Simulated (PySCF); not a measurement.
Spin–spin coupling calculation of CH₄FNSi

System: CH₄FNSi.
Method: KT2/3-21G indirect spin-spin coupling, non-relativistic, gas phase (PySCF 2.14.0).

The geometry comes from this level: GFN2-xTB. It belongs to a series of runs on one base structure; here: KT2/3-21G; damp 0.1. Figures and captions count atoms from 1; the log counts them from 0 in places.

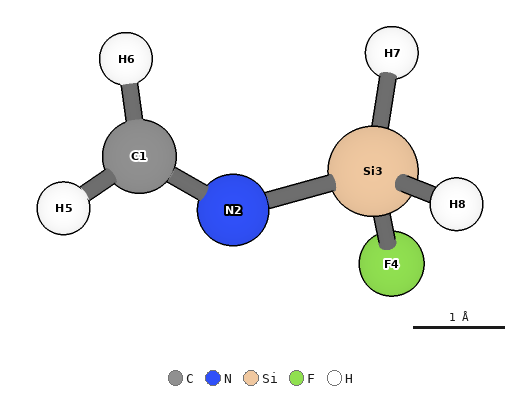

*The structure (ball-and-stick view, seen at a tilt; atoms are numbered from 1 in the order of the input).*

## Input
```
{"job": {"kind": "j", "xc": "KT2", "basis": "3-21G", "scf": {"damp": 0.1}}, "charge": 0, "multiplicity": 1}
C      1.538795    -0.310888    -0.162566
N      0.472295     0.274716    -0.426712
Si    -1.140288     0.268344     0.162006
F     -2.005769     0.194789    -1.187349
H      2.437326    -0.056067    -0.720130
H      1.656937    -1.085342     0.601565
H     -1.613106    -0.856440     0.957722
H     -1.337132     1.580301     0.750899
```

The first line tells a small driver script what to run in PySCF; the rest is the geometry in Å.

Launch command:
```bash
OMP_NUM_THREADS=1 python <driver script> task.json out
```

## Output
```
damping 0.10 in the first 6 cycles
final grid: 67224 points
cycle   1  E = -487.2250156219  dE =  1.903e-01  |g| = 7.441e-01  |ddm| = 2.620e+00
cycle   2  E = -486.9506521627  dE =  2.744e-01  |g| = 1.392e+00  |ddm| = 2.202e+00
cycle   3  E = -486.5120427481  dE =  4.386e-01  |g| = 2.075e+00  |ddm| = 3.022e+00
cycle   4  E = -480.9143249091  dE =  5.598e+00  |g| = 4.904e+00  |ddm| = 1.226e+01
cycle   5  E = -473.6312223066  dE =  7.283e+00  |g| = 6.318e+00  |ddm| = 1.455e+01
cycle   6  E = -417.2808147703  dE =  5.635e+01  |g| = 6.633e+00  |ddm| = 4.043e+01
cycle   7  E = -431.2284528637  dE = -1.395e+01  |g| = 8.553e+00  |ddm| = 4.233e+01
cycle   8  E = -472.9695086499  dE = -4.174e+01  |g| = 5.258e+00  |ddm| = 1.385e+01
cycle   9  E = -479.6808803690  dE = -6.711e+00  |g| = 3.244e+00  |ddm| = 1.045e+01
cycle  10  E = -485.7383241130  dE = -6.057e+00  |g| = 2.121e+00  |ddm| = 1.014e+01
cycle  11  E = -486.7721853281  dE = -1.034e+00  |g| = 1.490e+00  |ddm| = 3.989e+00
cycle  12  E = -487.2489247455  dE = -4.767e-01  |g| = 6.585e-01  |ddm| = 2.301e+00
cycle  13  E = -487.2955870791  dE = -4.666e-02  |g| = 3.601e-01  |ddm| = 7.414e-01
cycle  14  E = -487.3193009762  dE = -2.371e-02  |g| = 1.696e-01  |ddm| = 3.029e-01
cycle  15  E = -487.3291389037  dE = -9.838e-03  |g| = 6.610e-02  |ddm| = 3.123e-01
cycle  16  E = -487.3305814708  dE = -1.443e-03  |g| = 7.510e-03  |ddm| = 1.135e-01
cycle  17  E = -487.3305986121  dE = -1.714e-05  |g| = 1.684e-03  |ddm| = 1.364e-02
cycle  18  E = -487.3305993159  dE = -7.038e-07  |g| = 2.380e-04  |ddm| = 2.410e-03
cycle  19  E = -487.3305993363  dE = -2.046e-08  |g| = 2.956e-05  |ddm| = 5.091e-04
cycle  20  E = -487.3305993366  dE = -3.043e-10  |g| = 4.860e-06  |ddm| = 5.699e-05
converged SCF energy = -487.3305993366

Indirect spin-spin couplings (Hz)
  i      j    bonds     total        FC       PSO       DSO        SD
  0 C    1 N    1     -5.778   -10.154     5.400    -0.075    -0.948
  0 C    2 Si   2     -0.143    -0.097    -0.012     0.067    -0.102
  0 C    3 F    3      1.313     2.122     0.388    -0.368    -0.830
  0 C    4 H    1    122.962   122.287    -0.120     0.752     0.043
  0 C    5 H    1    109.591   108.862    -0.128     0.775     0.082
  0 C    6 H    3     -0.490    -0.205    -0.062    -0.195    -0.028
  0 C    7 H    3      3.862     4.163     0.071    -0.389     0.016
  1 N    2 Si   1     -0.203     1.672    -1.965     0.051     0.039
  1 N    3 F    2    -20.695   -21.196     0.958     0.016    -0.473
  1 N    4 H    2     -5.763    -7.144     1.274     0.198    -0.091
  1 N    5 H    2      4.605     3.121     1.344     0.225    -0.085
  1 N    6 H    2      0.160    -0.147     0.153     0.157    -0.003
  1 N    7 H    2     -4.778    -5.015     0.171     0.049     0.017
  2 Si   3 F    1    260.417   206.701    60.568    -0.347    -6.505
  2 Si   4 H    3    -13.604   -13.728    -0.158     0.351    -0.069
  2 Si   5 H    3     -5.421    -5.394    -0.027     0.080    -0.081
  2 Si   6 H    1   -130.701  -131.412     1.496    -0.422    -0.363
  2 Si   7 H    1   -139.507  -140.169     1.427    -0.423    -0.342
  3 F    4 H    4     -0.786     0.298     0.273    -1.107    -0.250
  3 F    5 H    4      3.031     3.945     0.491    -1.206    -0.198
  3 F    6 H    2     41.784    44.865    -1.061    -1.070    -0.950
  3 F    7 H    2     27.674    30.400    -0.398    -1.323    -1.004
  4 H    5 H    2     14.048    15.264     1.406    -3.086     0.464
  4 H    6 H    4      0.288     1.383     0.417    -1.526     0.014
  4 H    7 H    4     -2.611    -1.641     0.327    -1.309     0.013
  5 H    6 H    4      1.804     1.594    -0.171     0.361     0.019
  5 H    7 H    4     -3.027    -2.039     0.202    -1.171    -0.019
  6 H    7 H    2     18.404    20.523     0.175    -2.357     0.063
```

## Results in brief

- outcome: converged
- total energy: −487.330599 hartree
- HOMO: −5.54 eV
- LUMO: −1.81 eV
- dipole moment: 2.87 D
- hardware: 1 CPU thread, shared host
- wall time: 4.7 s
- peak memory: 0.37 GiB

## Notes

Settings chosen away from the usual ones: KT2/3-21G; damp 0.1.

Hardware: one thread of Intel Xeon Platinum 8488C. The machine was shared with other jobs.
